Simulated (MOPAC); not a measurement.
**B2H2S2O (SMILES SB1OBS1) at PM7-HH**

What is the adiabatic ionisation energy of B2H2S2O at PM7-HH? 

Program for the calculation: MOPAC 23.2.5.

7 further runs of the same task are left out: 7 set aside as unsound or not needed.

### 1 The molecule

B2H2S2O has 7 atoms, charge 0, and is taken as a singlet. SMILES: `SB1OBS1`. All atoms were displaced at random from a relaxed shape. The run starts from this shape.

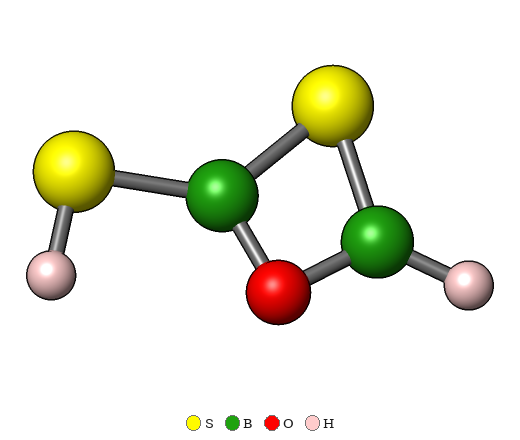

The structure, seen from a chosen angle (sulfur yellow, boron green, oxygen red, hydrogen pink).

### 2 A geometry optimisation at PM7-HH

Contents of run.mop:

```
PM7-HH DISP GNORM=0.01 CYCLES=300 PRECISE MULLIK THREADS=1 AUX(PRECISION=6)


S     -1.594462     0.779133     1.411527
B     -0.189574     0.309463     0.389229
O     -0.178333    -0.690717    -0.562564
B      1.156818    -0.389563    -0.813403
S      1.504432     0.980398     0.307564
H     -2.450144    -0.109291     0.851955
H      1.853104    -0.938138    -1.634922
```

The run is started by

```console
$ mopac run.mop
```

run.out:

```text
MOPAC v23.2.5
PM7-HH CALCULATION RESULTS
[...]
 *  GNORM      - EXIT WHEN GRADIENT NORM DROPS BELOW 0.010
[...]
           Empirical Formula: H2 O S2 B2  =     7 atoms
      MOLECULAR POINT GROUP   :   Cs
[...]
 CYCLE:     1 TIME:   0.000 TIME LEFT:  2.00D  GRAD.:   136.249 HEAT: -85.50833
[...]
 CYCLE:    33 TIME:   0.000 TIME LEFT:  2.00D  GRAD.:     0.005 HEAT: -92.33271
[...]
     SCF FIELD WAS ACHIEVED
[...]
                              SUM =        -92.33271 KCAL/MOL = FINAL HEAT OF FORMATION
          TOTAL ENERGY            =       -791.68970 EV
          ELECTRONIC ENERGY       =      -2171.35339 EV
          CORE-CORE REPULSION     =       1379.66369 EV
          COSMO AREA              =        126.46 SQUARE ANGSTROMS
          COSMO VOLUME            =        116.20 CUBIC ANGSTROMS
          GRADIENT NORM           =          0.00520          =       0.00196 PER ATOM
          IONIZATION POTENTIAL    =          9.292723 EV
          HOMO LUMO ENERGIES (EV) =         -9.293 -1.814
          NO. OF FILLED LEVELS    =         13
          MOLECULAR WEIGHT        =        103.7552         POINT GROUP:  Cs
[...]
                             CARTESIAN COORDINATES
   1    S       -1.633072616     0.781985118     1.419053955
   2    B       -0.228988083     0.338403220     0.425612027
   3    O       -0.150614435    -0.699524284    -0.582648267
   4    B        1.219782237    -0.419726138    -0.881183961
   5    S        1.528719063     0.989308458     0.316606303
   6    H       -2.566203591    -0.084721242     0.986878154
   7    H        1.862385005    -0.989952625    -1.680447821
           Empirical Formula: H2 O S2 B2  =     7 atoms
      MOLECULAR POINT GROUP   :   Cs
[...]
              NET ATOMIC CHARGES AND DIPOLE CONTRIBUTIONS
  ATOM NO.   TYPE          CHARGE      No. of ELECS.   s-Pop       p-Pop       d-Pop
    1          S          -0.139895        6.1399     1.86878     4.15322     0.11790
    2          B           0.336783        2.6632     0.68187     1.98135
    3          O          -0.494988        6.4950     1.81393     4.68106
    4          B           0.348621        2.6514     0.77795     1.87343
    5          S          -0.299426        6.2994     1.92117     4.29348     0.08477
    6          H           0.168882        0.8311     0.83112
    7          H           0.080023        0.9200     0.91998
 DIPOLE           X         Y         Z       TOTAL
 POINT-CHG.    -0.437    -0.890    -0.656     1.189
 HYBRID        -0.578    -0.289    -0.035     0.648
 SUM           -1.015    -1.179    -0.691     1.703
[...]
 * JOB ENDED NORMALLY *
[...]
```

Wall time 0.16 s (1 thread of Arm Neoverse V1, shared host).

The path in brief:

```csv
step,energy from the first frame kept (eV),largest force (eV/Å)
0,0.0000,3.4432
2,-0.2523,0.4400
4,-0.2677,0.8958
6,-0.2892,0.1544
8,-0.2941,0.0865
10,-0.2946,0.0331
12,-0.2951,0.0466
14,-0.2955,0.0307
16,-0.2959,0.0299
18,-0.2959,0.0079
20,-0.2959,0.0039
22,-0.2959,0.0040
24,-0.2959,0.0015
26,-0.2959,0.0007
28,-0.2959,0.0024
30,-0.2959,0.0007
32,-0.2959,0.0001
```

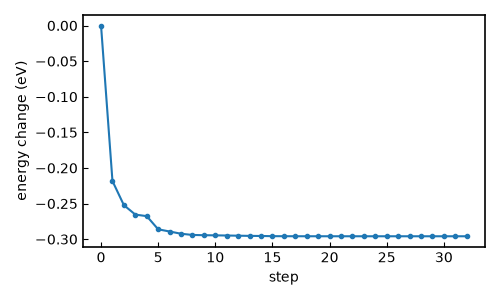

Energy along the run.

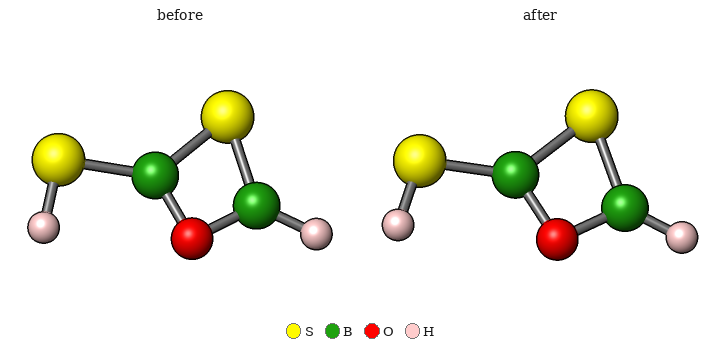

Before and after, at one scale.

After the run. Bond lengths: S1–B2 1.776 Å, B2–O3 1.449 Å, O3–B4 1.430 Å, B2–S5 1.878 Å, B4–S5 1.875 Å, S1–H6 1.345 Å, B4–H7 1.173 Å. Angles: S1–B2–O3 127.6°, S1–B2–S5 133.3°, O3–B2–S5 99.0°, B2–O3–B4 93.3°, O3–B4–S5 99.9°, B2–S5–B4 67.8°, B2–S1–H6 102.0°, O3–B4–H7 124.9°, S5–B4–H7 135.2°.

### 3 The doublet cation: a geometry optimisation at PM7-HH

Contents of job.mop:

```
GNORM=0.05 CYCLES=300 CHARGE=1 DISP PM7-HH AUX(PRECISION=6) THREADS=1
B2H2OS2, PM7-HH

S -1.633073 1 0.781985 1 1.419054 1
B -0.228988 1 0.338403 1 0.425612 1
O -0.150614 1 -0.699524 1 -0.582648 1
B 1.219782 1 -0.419726 1 -0.881184 1
S 1.528719 1 0.989308 1 0.316606 1
H -2.566204 1 -0.084721 1 0.986878 1
H 1.862385 1 -0.989953 1 -1.680448 1
```

The run is started by

```console
$ mopac job.mop
```

job.out:

```text
MOPAC v23.2.5
PM7-HH CALCULATION RESULTS
[...]
 *  GNORM      - EXIT WHEN GRADIENT NORM DROPS BELOW 0.050
[...]
           Empirical Formula: H2 O S2 B2  =     7 atoms
      MOLECULAR POINT GROUP   :   Cs
[...]
 CYCLE:     1 TIME:   0.016 TIME LEFT:  2.00D  GRAD.:    64.221 HEAT:  115.4284
[...]
 CYCLE:    26 TIME:   0.000 TIME LEFT:  2.00D  GRAD.:     0.042 HEAT:  112.5995
[...]
     SCF FIELD WAS ACHIEVED
[...]
                              SUM =        112.59952 KCAL/MOL = FINAL HEAT OF FORMATION
          TOTAL ENERGY            =       -782.80254 EV
          ELECTRONIC ENERGY       =      -2160.16705 EV
          CORE-CORE REPULSION     =       1377.36450 EV
          COSMO AREA              =        127.22 SQUARE ANGSTROMS
          COSMO VOLUME            =        116.81 CUBIC ANGSTROMS
          GRADIENT NORM           =          0.04195          =       0.01585 PER ATOM
          IONIZATION POTENTIAL    =         14.269386 EV
          ALPHA SOMO LUMO (EV)    =        -14.354 -6.650
          BETA  SOMO LUMO (EV)    =        -14.269 -8.394
          NO. OF ALPHA ELECTRONS  =         13
          NO. OF BETA  ELECTRONS  =         12
          MOLECULAR WEIGHT        =        103.7552         POINT GROUP:  Cs
[...]
                             CARTESIAN COORDINATES
   1    S       -1.633543985     0.778452861     1.415083035
   2    B       -0.262599977     0.342144716     0.443995638
   3    O       -0.112789386    -0.673834749    -0.571910053
   4    B        1.212272325    -0.475355350    -0.932042716
   5    S        1.531277349     1.011648618     0.337330063
   6    H       -2.595241405    -0.076795116     1.005068269
   7    H        1.863619495    -1.036379616    -1.729552625
           Empirical Formula: H2 O S2 B2  =     7 atoms
      MOLECULAR POINT GROUP   :   Cs
[...]
              NET ATOMIC CHARGES AND DIPOLE CONTRIBUTIONS
  ATOM NO.   TYPE          CHARGE      No. of ELECS.   s-Pop       p-Pop       d-Pop
    1          S           0.138451        5.8615     1.85625     3.87200     0.13330
    2          B           0.310757        2.6892     0.65424     2.03500
    3          O          -0.489456        6.4895     1.78515     4.70431
    4          B           0.510216        2.4898     0.81383     1.67595
    5          S           0.241505        5.7585     1.91972     3.73789     0.10088
    6          H           0.183654        0.8163     0.81635
    7          H           0.104874        0.8951     0.89513
 DIPOLE           X         Y         Z       TOTAL
 POINT-CHG.     1.978    -0.008    -0.828     2.144
 HYBRID        -0.562    -0.002     0.231     0.608
 SUM            1.415    -0.010    -0.597     1.536
[...]
                    (S**2)  =    0.768797
[...]
 * JOB ENDED NORMALLY *
[...]
```

Run time: 0.16 s. Hardware: 1 thread of Arm Neoverse V1, shared host.

Steps, from the record of the run:

```csv
step,energy from the first frame kept (eV),largest force (eV/Å)
0,0.0000,1.6297
2,-0.1037,1.0477
4,-0.1191,0.2023
6,-0.1216,0.0580
8,-0.1222,0.0500
10,-0.1226,0.0158
12,-0.1226,0.0083
14,-0.1226,0.0314
16,-0.1227,0.0088
18,-0.1227,0.0032
20,-0.1227,0.0054
22,-0.1227,0.0023
24,-0.1227,0.0013
25,-0.1227,0.0011
```

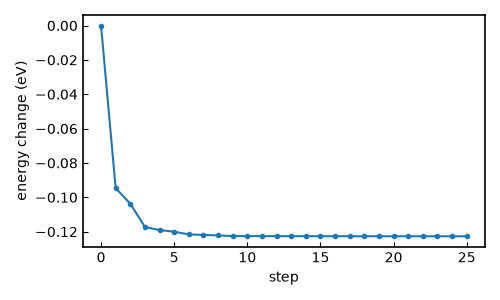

Energy along the run.

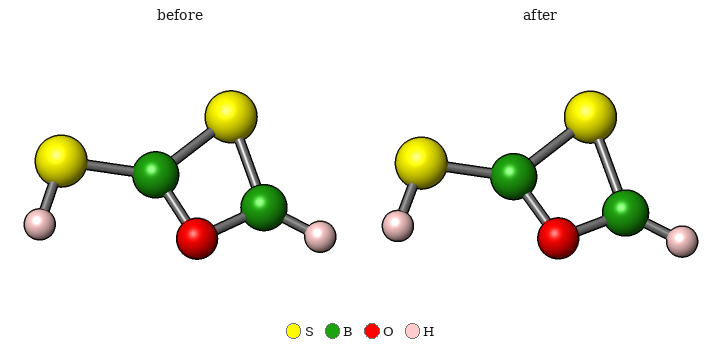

Before and after, at one scale.

After the run. Bond lengths: S1–B2 1.736 Å, B2–O3 1.445 Å, O3–B4 1.387 Å, B2–S5 1.918 Å, B4–S5 1.981 Å, S1–H6 1.351 Å, B4–H7 1.173 Å. Angles: S1–B2–O3 130.7°, S1–B2–S5 133.0°, O3–B2–S5 96.3°, B2–O3–B4 100.4°, O3–B4–S5 95.4°, B2–S5–B4 67.8°, B2–S1–H6 103.5°, O3–B4–H7 129.7°, S5–B4–H7 134.9°.

### 4 Outcome

Level: PM7-HH.

| quantity | value |
| --- | --- |
| run 1, PM7-HH: total energy at the end | -29.09406 Eh |
| run 1, PM7-HH: dipole moment | 1.70 D |
| run 1, PM7-HH: HOMO energy | -9.29 eV |
| run 1, PM7-HH: LUMO energy | -1.81 eV |
| run 1, PM7-HH: HOMO–LUMO gap | 7.48 eV |
| run 1, PM7-HH: dispersion energy | -1.79 kJ/mol |
| run 1, PM7-HH: heat of formation | -92.3 kcal/mol |
| doublet cation: total energy at the end | -28.76746 Eh |
| doublet cation: HOMO energy (over α and β) | -14.27 eV |
| doublet cation: LUMO energy (over α and β) | -8.39 eV |
| doublet cation: dispersion energy | -1.83 kJ/mol |
| doublet cation: heat of formation | 112.6 kcal/mol |
| doublet cation: ⟨S²⟩ | 0.769 |
| adiabatic ionisation energy (to the doublet cation, no zero-point term) | 8.887 eV |

In words: The adiabatic ionisation energy (to the doublet cation, no zero-point term) is 8.89 eV (857 kJ/mol). The optimisation (run 1, PM7-HH) took 32 steps and changed the energy by -0.296 eV. The optimisation (doublet cation) took 25 steps and changed the energy by -0.123 eV.
